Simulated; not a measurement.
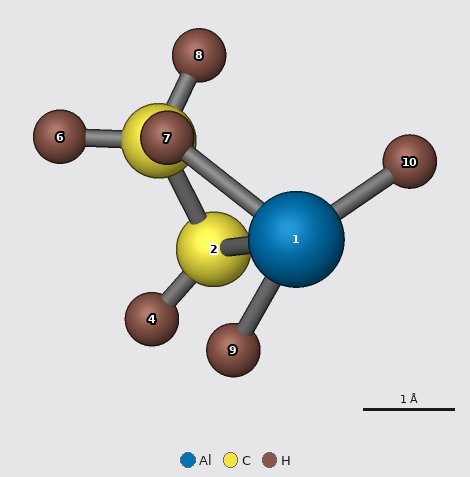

**Figure 1.** The starting structure (ball-and-stick view, seen at a tilt; atoms are numbered from 1 in the order of the input). Sticks mark near contacts. Bond lengths as drawn: Al–C 2.31 Å, Al–H 1.58 to 1.84 Å, C–C 1.47 Å and C–H 1.08 to 1.20 Å.

## Run report: C₂H₇Al, molecular dynamics (part 1 of 4)

System: C₂H₇Al.
Method: RHF/def2-SVP.

It belongs to a series of runs on one base structure; here: dynamics from the highest image of the converged band. Figures and captions count atoms from 1; the log counts them from 0 in places.

## The input
```yaml
crystal:
  periodic: [false, false, false]
  atoms:
    - { symbol: Al, position_ang: [0.961435, 0.486401, -0.253523] }
    - { symbol: C, position_ang: [1.185607, -0.164975, 1.951712] }
    - { symbol: H, position_ang: [0.201021, -0.515737, 2.237476] }
    - { symbol: H, position_ang: [1.989614, -0.780801, 2.331314] }
    - { symbol: C, position_ang: [1.40541, 1.28848, 1.968186] }
    - { symbol: H, position_ang: [2.317431, 1.613839, 2.465493] }
    - { symbol: H, position_ang: [1.653274, 1.746792, 0.890789] }
    - { symbol: H, position_ang: [0.550676, 1.873878, 2.297228] }
    - { symbol: H, position_ang: [1.839652, -0.678354, 0.375001] }
    - { symbol: H, position_ang: [-0.598921, 0.720477, -0.155678] }
basis:
  gaussian: { orbitals: def2-SVP }
hamiltonian:
  xc: hf
md:
  timestep: 0.5
  n_steps: 200
  ensemble: nve
  temperature: 100.0
  initial_velocities: maxwell_boltzmann
  seed: 11639
```

Launch command:
```bash
dft run input.yaml --threads 1 --pin off --max-ram 2048MiB --backend cpu --events-out ev --progress --plain --runs-dir out
```

## The program's output
```
Engine: dft, aarch64-unknown-linux-gnu
Functional definition: HF
  exchange = exact_x
  correlation = 0
893 factors; integrals over basis functions are off by at most 3.6e-4 eV
mean field evaluation 1: about -8744.2476 eV, gradient 2.7e1 eV
mean field evaluation 2: about -8744.2494 eV, gradient 2.7e1 eV
mean field evaluation 4: about -8746.7857 eV, gradient 3.2e0 eV
mean field evaluation 8: about -8746.8453 eV, gradient 8.6e-4 eV
mean field -8746.84527551 eV, -321.4406350504 hartree, gradient 1.2e-5 eV, S^2 0.000000; 0 other end points of the search recorded, 0 dependent functions left out
the calculation of the forces begins
reference -8746.84527551 eV, -321.4406350504 hartree; 16, 16 occupied and 65, 65 virtual orbitals, 893 factors
md step     0: t =     0.00 fs  T =   100.0 K  F+E_penalty+E_count = -8746.84527551 eV  E_kin = 0.103408 eV  conserved = -8746.74186751 eV  (30 SCF iters)
these checks for a lower state are left out or cut short: starts, cluster_reference, orbital_swaps, neighbouring_geometries, increment
893 factors; integrals over basis functions are off by at most 3.5e-4 eV
mean field evaluation 16: about -8746.8420 eV, gradient 2.8e-5 eV
mean field -8746.84201650 eV, -321.4405152838 hartree, gradient 2.8e-5 eV, S^2 0.000000; 0 other end points of the search recorded, 0 dependent functions left out
the calculation of the forces begins
reference -8746.84201650 eV, -321.4405152838 hartree; 16, 16 occupied and 65, 65 virtual orbitals, 893 factors
md step     1: t =     0.50 fs  T =    96.9 K  F+E_penalty+E_count = -8746.84201650 eV  E_kin = 0.100229 eV  conserved = -8746.74178781 eV  (25 SCF iters)
[... from here on the SCF iterations and repeated set-up lines of each step are left out, up to the last step ...]
md step     2: t =     1.00 fs  T =    88.9 K  F+E_penalty+E_count = -8746.83359739 eV  E_kin = 0.091979 eV  conserved = -8746.74161793 eV  (25 SCF iters)
md step     3: t =     1.50 fs  T =    78.5 K  F+E_penalty+E_count = -8746.82261895 eV  E_kin = 0.081198 eV  conserved = -8746.74142082 eV  (25 SCF iters)
md step     4: t =     2.00 fs  T =    68.5 K  F+E_penalty+E_count = -8746.81214395 eV  E_kin = 0.070886 eV  conserved = -8746.74125817 eV  (25 SCF iters)
md step     5: t =     2.50 fs  T =    61.5 K  F+E_penalty+E_count = -8746.80471887 eV  E_kin = 0.063544 eV  conserved = -8746.74117452 eV  (25 SCF iters)
md step     6: t =     3.00 fs  T =    58.5 K  F+E_penalty+E_count = -8746.80165823 eV  E_kin = 0.060469 eV  conserved = -8746.74118905 eV  (25 SCF iters)
md step     7: t =     3.50 fs  T =    59.4 K  F+E_penalty+E_count = -8746.80273411 eV  E_kin = 0.061441 eV  conserved = -8746.74129316 eV  (26 SCF iters)
md step     8: t =     4.00 fs  T =    62.7 K  F+E_penalty+E_count = -8746.80631591 eV  E_kin = 0.064863 eV  conserved = -8746.74145242 eV  (25 SCF iters)
md step     9: t =     4.50 fs  T =    66.1 K  F+E_penalty+E_count = -8746.80992710 eV  E_kin = 0.068314 eV  conserved = -8746.74161273 eV  (25 SCF iters)
md step    10: t =     5.00 fs  T =    67.1 K  F+E_penalty+E_count = -8746.81111202 eV  E_kin = 0.069400 eV  conserved = -8746.74171186 eV  (25 SCF iters)
md step    11: t =     5.50 fs  T =    64.5 K  F+E_penalty+E_count = -8746.80841325 eV  E_kin = 0.066714 eV  conserved = -8746.74169900 eV  (25 SCF iters)
md step    12: t =     6.00 fs  T =    58.6 K  F+E_penalty+E_count = -8746.80214215 eV  E_kin = 0.060582 eV  conserved = -8746.74156060 eV  (25 SCF iters)
md step    13: t =     6.50 fs  T =    51.5 K  F+E_penalty+E_count = -8746.79454628 eV  E_kin = 0.053206 eV  conserved = -8746.74134078 eV  (25 SCF iters)
md step    14: t =     7.00 fs  T =    46.4 K  F+E_penalty+E_count = -8746.78908681 eV  E_kin = 0.047951 eV  conserved = -8746.74113535 eV  (25 SCF iters)
md step    15: t =     7.50 fs  T =    46.3 K  F+E_penalty+E_count = -8746.78895400 eV  E_kin = 0.047907 eV  conserved = -8746.74104692 eV  (25 SCF iters)
md step    16: t =     8.00 fs  T =    52.6 K  F+E_penalty+E_count = -8746.79551268 eV  E_kin = 0.054390 eV  conserved = -8746.74112224 eV  (25 SCF iters)
md step    17: t =     8.50 fs  T =    64.1 K  F+E_penalty+E_count = -8746.80760375 eV  E_kin = 0.066284 eV  conserved = -8746.74131957 eV  (26 SCF iters)
md step    18: t =     9.00 fs  T =    78.0 K  F+E_penalty+E_count = -8746.82217512 eV  E_kin = 0.080640 eV  conserved = -8746.74153514 eV  (26 SCF iters)
md step    19: t =     9.50 fs  T =    91.1 K  F+E_penalty+E_count = -8746.83585543 eV  E_kin = 0.094189 eV  conserved = -8746.74166608 eV  (26 SCF iters)
md step    20: t =    10.00 fs  T =   101.4 K  F+E_penalty+E_count = -8746.84654114 eV  E_kin = 0.104880 eV  conserved = -8746.74166092 eV  (26 SCF iters)
md step    21: t =    10.50 fs  T =   109.0 K  F+E_penalty+E_count = -8746.85422728 eV  E_kin = 0.112697 eV  conserved = -8746.74153060 eV  (26 SCF iters)
md step    22: t =    11.00 fs  T =   115.6 K  F+E_penalty+E_count = -8746.86088528 eV  E_kin = 0.119558 eV  conserved = -8746.74132754 eV  (25 SCF iters)
md step    23: t =    11.50 fs  T =   124.3 K  F+E_penalty+E_count = -8746.86967289 eV  E_kin = 0.128556 eV  conserved = -8746.74111709 eV  (30 SCF iters)
md step    24: t =    12.00 fs  T =   138.2 K  F+E_penalty+E_count = -8746.88391328 eV  E_kin = 0.142958 eV  conserved = -8746.74095540 eV  (25 SCF iters)
md step    25: t =    12.50 fs  T =   159.9 K  F+E_penalty+E_count = -8746.90619945 eV  E_kin = 0.165322 eV  conserved = -8746.74087754 eV  (26 SCF iters)
md step    26: t =    13.00 fs  T =   190.4 K  F+E_penalty+E_count = -8746.93782651 eV  E_kin = 0.196933 eV  conserved = -8746.74089352 eV  (24 SCF iters)
md step    27: t =    13.50 fs  T =   229.8 K  F+E_penalty+E_count = -8746.97862987 eV  E_kin = 0.237641 eV  conserved = -8746.74098853 eV  (24 SCF iters)
md step    28: t =    14.00 fs  T =   276.7 K  F+E_penalty+E_count = -8747.02722911 eV  E_kin = 0.286103 eV  conserved = -8746.74112647 eV  (24 SCF iters)
md step    29: t =    14.50 fs  T =   329.1 K  F+E_penalty+E_count = -8747.08162080 eV  E_kin = 0.340365 eV  conserved = -8746.74125540 eV  (24 SCF iters)
md step    30: t =    15.00 fs  T =   385.5 K  F+E_penalty+E_count = -8747.14000889 eV  E_kin = 0.398688 eV  conserved = -8746.74132080 eV  (24 SCF iters)
md step    31: t =    15.50 fs  T =   445.2 K  F+E_penalty+E_count = -8747.20166274 eV  E_kin = 0.460378 eV  conserved = -8746.74128476 eV  (24 SCF iters)
md step    32: t =    16.00 fs  T =   509.0 K  F+E_penalty+E_count = -8747.26748968 eV  E_kin = 0.526340 eV  conserved = -8746.74114938 eV  (24 SCF iters)
md step    33: t =    16.50 fs  T =   579.3 K  F+E_penalty+E_count = -8747.33996469 eV  E_kin = 0.598993 eV  conserved = -8746.74097154 eV  (24 SCF iters)
md step    34: t =    17.00 fs  T =   658.9 K  F+E_penalty+E_count = -8747.42222652 eV  E_kin = 0.681378 eV  conserved = -8746.74084825 eV  (24 SCF iters)
md step    35: t =    17.50 fs  T =   750.2 K  F+E_penalty+E_count = -8747.51658902 eV  E_kin = 0.775720 eV  conserved = -8746.74086880 eV  (23 SCF iters)
md step    36: t =    18.00 fs  T =   853.1 K  F+E_penalty+E_count = -8747.62319385 eV  E_kin = 0.882134 eV  conserved = -8746.74106009 eV  (24 SCF iters)
md step    37: t =    18.50 fs  T =   965.3 K  F+E_penalty+E_count = -8747.73960593 eV  E_kin = 0.998237 eV  conserved = -8746.74136861 eV  (24 SCF iters)
md step    38: t =    19.00 fs  T =  1083.0 K  F+E_penalty+E_count = -8747.86161461 eV  E_kin = 1.119920 eV  conserved = -8746.74169472 eV  (24 SCF iters)
md step    39: t =    19.50 fs  T =  1201.8 K  F+E_penalty+E_count = -8747.98473728 eV  E_kin = 1.242786 eV  conserved = -8746.74195133 eV  (24 SCF iters)
md step    40: t =    20.00 fs  T =  1318.5 K  F+E_penalty+E_count = -8748.10555978 eV  E_kin = 1.363456 eV  conserved = -8746.74210335 eV  (24 SCF iters)
md step    41: t =    20.50 fs  T =  1431.4 K  F+E_penalty+E_count = -8748.22230544 eV  E_kin = 1.480134 eV  conserved = -8746.74217097 eV  (24 SCF iters)
md step    42: t =    21.00 fs  T =  1539.9 K  F+E_penalty+E_count = -8748.33455891 eV  E_kin = 1.592353 eV  conserved = -8746.74220634 eV  (24 SCF iters)
md step    43: t =    21.50 fs  T =  1644.2 K  F+E_penalty+E_count = -8748.44246550 eV  E_kin = 1.700198 eV  conserved = -8746.74226751 eV  (24 SCF iters)
md step    44: t =    22.00 fs  T =  1744.0 K  F+E_penalty+E_count = -8748.54581484 eV  E_kin = 1.803417 eV  conserved = -8746.74239821 eV  (25 SCF iters)
md step    45: t =    22.50 fs  T =  1838.1 K  F+E_penalty+E_count = -8748.64332756 eV  E_kin = 1.900710 eV  conserved = -8746.74261779 eV  (25 SCF iters)
md step    46: t =    23.00 fs  T =  1923.8 K  F+E_penalty+E_count = -8748.73231895 eV  E_kin = 1.989401 eV  conserved = -8746.74291797 eV  (24 SCF iters)
md step    47: t =    23.50 fs  T =  1997.5 K  F+E_penalty+E_count = -8748.80880179 eV  E_kin = 2.065537 eV  conserved = -8746.74326435 eV  (24 SCF iters)
md step    48: t =    24.00 fs  T =  2054.4 K  F+E_penalty+E_count = -8748.86801049 eV  E_kin = 2.124408 eV  conserved = -8746.74360216 eV  (26 SCF iters)
md step    49: t =    24.50 fs  T =  2090.2 K  F+E_penalty+E_count = -8748.90526154 eV  E_kin = 2.161397 eV  conserved = -8746.74386501 eV  (24 SCF iters)
md step    50: t =    25.00 fs  T =  2101.4 K  F+E_penalty+E_count = -8748.91699558 eV  E_kin = 2.173005 eV  conserved = -8746.74399053 eV  (24 SCF iters)
md step    51: t =    25.50 fs  T =  2086.7 K  F+E_penalty+E_count = -8748.90175066 eV  E_kin = 2.157810 eV  conserved = -8746.74394019 eV  (24 SCF iters)
md step    52: t =    26.00 fs  T =  2047.2 K  F+E_penalty+E_count = -8748.86074025 eV  E_kin = 2.117018 eV  conserved = -8746.74372197 eV  (24 SCF iters)
md step    53: t =    26.50 fs  T =  1986.6 K  F+E_penalty+E_count = -8748.79770583 eV  E_kin = 2.054307 eV  conserved = -8746.74339908 eV  (23 SCF iters)
md step    54: t =    27.00 fs  T =  1909.8 K  F+E_penalty+E_count = -8748.71792611 eV  E_kin = 1.974855 eV  conserved = -8746.74307134 eV  (23 SCF iters)
md step    55: t =    27.50 fs  T =  1821.8 K  F+E_penalty+E_count = -8748.62668670 eV  E_kin = 1.883859 eV  conserved = -8746.74282803 eV  (22 SCF iters)
md step    56: t =    28.00 fs  T =  1726.4 K  F+E_penalty+E_count = -8748.52792045 eV  E_kin = 1.785220 eV  conserved = -8746.74270080 eV  (23 SCF iters)
md step    57: t =    28.50 fs  T =  1625.7 K  F+E_penalty+E_count = -8748.42372367 eV  E_kin = 1.681073 eV  conserved = -8746.74265068 eV  (23 SCF iters)
md step    58: t =    29.00 fs  T =  1520.5 K  F+E_penalty+E_count = -8748.31493068 eV  E_kin = 1.572329 eV  conserved = -8746.74260188 eV  (23 SCF iters)
md step    59: t =    29.50 fs  T =  1411.7 K  F+E_penalty+E_count = -8748.20226034 eV  E_kin = 1.459768 eV  conserved = -8746.74249229 eV  (23 SCF iters)
md step    60: t =    30.00 fs  T =  1300.7 K  F+E_penalty+E_count = -8748.08728847 eV  E_kin = 1.344985 eV  conserved = -8746.74230380 eV  (23 SCF iters)
md step    61: t =    30.50 fs  T =  1190.2 K  F+E_penalty+E_count = -8747.97277284 eV  E_kin = 1.230713 eV  conserved = -8746.74206022 eV  (23 SCF iters)
md step    62: t =    31.00 fs  T =  1083.6 K  F+E_penalty+E_count = -8747.86233347 eV  E_kin = 1.120528 eV  conserved = -8746.74180559 eV  (23 SCF iters)
md step    63: t =    31.50 fs  T =   984.7 K  F+E_penalty+E_count = -8747.75979915 eV  E_kin = 1.018218 eV  conserved = -8746.74158162 eV  (23 SCF iters)
md step    64: t =    32.00 fs  T =   896.6 K  F+E_penalty+E_count = -8747.66856269 eV  E_kin = 0.927148 eV  conserved = -8746.74141484 eV  (22 SCF iters)
md step    65: t =    32.50 fs  T =   821.8 K  F+E_penalty+E_count = -8747.59115524 eV  E_kin = 0.849841 eV  conserved = -8746.74131384 eV  (24 SCF iters)
md step    66: t =    33.00 fs  T =   761.9 K  F+E_penalty+E_count = -8747.52910278 eV  E_kin = 0.787832 eV  conserved = -8746.74127041 eV  (24 SCF iters)
md step    67: t =    33.50 fs  T =   717.3 K  F+E_penalty+E_count = -8747.48304980 eV  E_kin = 0.741787 eV  conserved = -8746.74126287 eV  (24 SCF iters)
md step    68: t =    34.00 fs  T =   688.4 K  F+E_penalty+E_count = -8747.45310178 eV  E_kin = 0.711841 eV  conserved = -8746.74126040 eV  (24 SCF iters)
md step    69: t =    34.50 fs  T =   675.1 K  F+E_penalty+E_count = -8747.43931399 eV  E_kin = 0.698084 eV  conserved = -8746.74123037 eV  (23 SCF iters)
md step    70: t =    35.00 fs  T =   677.9 K  F+E_penalty+E_count = -8747.44220241 eV  E_kin = 0.701052 eV  conserved = -8746.74115046 eV  (23 SCF iters)
md step    71: t =    35.50 fs  T =   698.3 K  F+E_penalty+E_count = -8747.46308005 eV  E_kin = 0.722057 eV  conserved = -8746.74102345 eV  (32 SCF iters)
md step    72: t =    36.00 fs  T =   737.9 K  F+E_penalty+E_count = -8747.50398607 eV  E_kin = 0.763096 eV  conserved = -8746.74089003 eV  (23 SCF iters)
md step    73: t =    36.50 fs  T =   799.0 K  F+E_penalty+E_count = -8747.56703929 eV  E_kin = 0.826215 eV  conserved = -8746.74082455 eV  (23 SCF iters)
md step    74: t =    37.00 fs  T =   882.3 K  F+E_penalty+E_count = -8747.65329244 eV  E_kin = 0.912383 eV  conserved = -8746.74090902 eV  (23 SCF iters)
md step    75: t =    37.50 fs  T =   986.7 K  F+E_penalty+E_count = -8747.76149698 eV  E_kin = 1.020306 eV  conserved = -8746.74119113 eV  (23 SCF iters)
md step    76: t =    38.00 fs  T =  1108.0 K  F+E_penalty+E_count = -8747.88740165 eV  E_kin = 1.145749 eV  conserved = -8746.74165260 eV  (23 SCF iters)
md step    77: t =    38.50 fs  T =  1239.6 K  F+E_penalty+E_count = -8748.02404719 eV  E_kin = 1.281836 eV  conserved = -8746.74221143 eV  (24 SCF iters)
md step    78: t =    39.00 fs  T =  1373.5 K  F+E_penalty+E_count = -8748.16301735 eV  E_kin = 1.420259 eV  conserved = -8746.74275787 eV  (23 SCF iters)
md step    79: t =    39.50 fs  T =  1501.7 K  F+E_penalty+E_count = -8748.29610692 eV  E_kin = 1.552907 eV  conserved = -8746.74319976 eV  (24 SCF iters)
md step    80: t =    40.00 fs  T =  1618.1 K  F+E_penalty+E_count = -8748.41672646 eV  E_kin = 1.673235 eV  conserved = -8746.74349145 eV  (23 SCF iters)
md step    81: t =    40.50 fs  T =  1718.4 K  F+E_penalty+E_count = -8748.52061031 eV  E_kin = 1.776976 eV  conserved = -8746.74363398 eV  (23 SCF iters)
md step    82: t =    41.00 fs  T =  1800.8 K  F+E_penalty+E_count = -8748.60579409 eV  E_kin = 1.862133 eV  conserved = -8746.74366158 eV  (23 SCF iters)
md step    83: t =    41.50 fs  T =  1864.9 K  F+E_penalty+E_count = -8748.67208228 eV  E_kin = 1.928461 eV  conserved = -8746.74362164 eV  (23 SCF iters)
md step    84: t =    42.00 fs  T =  1911.6 K  F+E_penalty+E_count = -8748.72030609 eV  E_kin = 1.976744 eV  conserved = -8746.74356171 eV  (23 SCF iters)
md step    85: t =    42.50 fs  T =  1941.9 K  F+E_penalty+E_count = -8748.75160207 eV  E_kin = 2.008085 eV  conserved = -8746.74351661 eV  (24 SCF iters)
md step    86: t =    43.00 fs  T =  1956.7 K  F+E_penalty+E_count = -8748.76688360 eV  E_kin = 2.023381 eV  conserved = -8746.74350276 eV  (24 SCF iters)
md step    87: t =    43.50 fs  T =  1956.4 K  F+E_penalty+E_count = -8748.76660907 eV  E_kin = 2.023096 eV  conserved = -8746.74351334 eV  (23 SCF iters)
md step    88: t =    44.00 fs  T =  1941.2 K  F+E_penalty+E_count = -8748.75090753 eV  E_kin = 2.007388 eV  conserved = -8746.74351940 eV  (24 SCF iters)
md step    89: t =    44.50 fs  T =  1911.4 K  F+E_penalty+E_count = -8748.72003423 eV  E_kin = 1.976557 eV  conserved = -8746.74347686 eV  (24 SCF iters)
md step    90: t =    45.00 fs  T =  1868.0 K  F+E_penalty+E_count = -8748.67502409 eV  E_kin = 1.931679 eV  conserved = -8746.74334548 eV  (23 SCF iters)
md step    91: t =    45.50 fs  T =  1813.4 K  F+E_penalty+E_count = -8748.61828375 eV  E_kin = 1.875176 eV  conserved = -8746.74310774 eV  (24 SCF iters)
md step    92: t =    46.00 fs  T =  1751.3 K  F+E_penalty+E_count = -8748.55381935 eV  E_kin = 1.811033 eV  conserved = -8746.74278635 eV  (23 SCF iters)
md step    93: t =    46.50 fs  T =  1686.9 K  F+E_penalty+E_count = -8748.48684963 eV  E_kin = 1.744405 eV  conserved = -8746.74244505 eV  (23 SCF iters)
md step    94: t =    47.00 fs  T =  1625.2 K  F+E_penalty+E_count = -8748.42280291 eV  E_kin = 1.680635 eV  conserved = -8746.74216752 eV  (23 SCF iters)
md step    95: t =    47.50 fs  T =  1570.5 K  F+E_penalty+E_count = -8748.36604985 eV  E_kin = 1.624034 eV  conserved = -8746.74201561 eV  (22 SCF iters)
md step    96: t =    48.00 fs  T =  1525.0 K  F+E_penalty+E_count = -8748.31898133 eV  E_kin = 1.576985 eV  conserved = -8746.74199657 eV  (22 SCF iters)
md step    97: t =    48.50 fs  T =  1489.1 K  F+E_penalty+E_count = -8748.28190035 eV  E_kin = 1.539833 eV  conserved = -8746.74206703 eV  (21 SCF iters)
md step    98: t =    49.00 fs  T =  1461.7 K  F+E_penalty+E_count = -8748.25368068 eV  E_kin = 1.511512 eV  conserved = -8746.74216834 eV  (21 SCF iters)
md step    99: t =    49.50 fs  T =  1441.3 K  F+E_penalty+E_count = -8748.23266409 eV  E_kin = 1.490398 eV  conserved = -8746.74226622 eV  (26 SCF iters)
md step   100: t =    50.00 fs  T =  1426.2 K  F+E_penalty+E_count = -8748.21720802 eV  E_kin = 1.474844 eV  conserved = -8746.74236412 eV  (23 SCF iters)
md step   101: t =    50.50 fs  T =  1415.0 K  F+E_penalty+E_count = -8748.20567827 eV  E_kin = 1.463194 eV  conserved = -8746.74248437 eV  (23 SCF iters)
md step   102: t =    51.00 fs  T =  1405.6 K  F+E_penalty+E_count = -8748.19614286 eV  E_kin = 1.453503 eV  conserved = -8746.74263978 eV  (24 SCF iters)
md step   103: t =    51.50 fs  T =  1395.8 K  F+E_penalty+E_count = -8748.18619575 eV  E_kin = 1.443381 eV  conserved = -8746.74281444 eV  (24 SCF iters)
md step   104: t =    52.00 fs  T =  1383.1 K  F+E_penalty+E_count = -8748.17319552 eV  E_kin = 1.430230 eV  conserved = -8746.74296511 eV  (24 SCF iters)
md step   105: t =    52.50 fs  T =  1365.3 K  F+E_penalty+E_count = -8748.15491332 eV  E_kin = 1.411878 eV  conserved = -8746.74303556 eV  (23 SCF iters)
md step   106: t =    53.00 fs  T =  1341.7 K  F+E_penalty+E_count = -8748.13037496 eV  E_kin = 1.387399 eV  conserved = -8746.74297619 eV  (23 SCF iters)
```

The run behind this (10 atoms in its input) needed 3.6 min of wall time on one thread of Arm Neoverse V1, with a peak memory of 0.13 GiB. The host was shared with other jobs. The program was a development build.
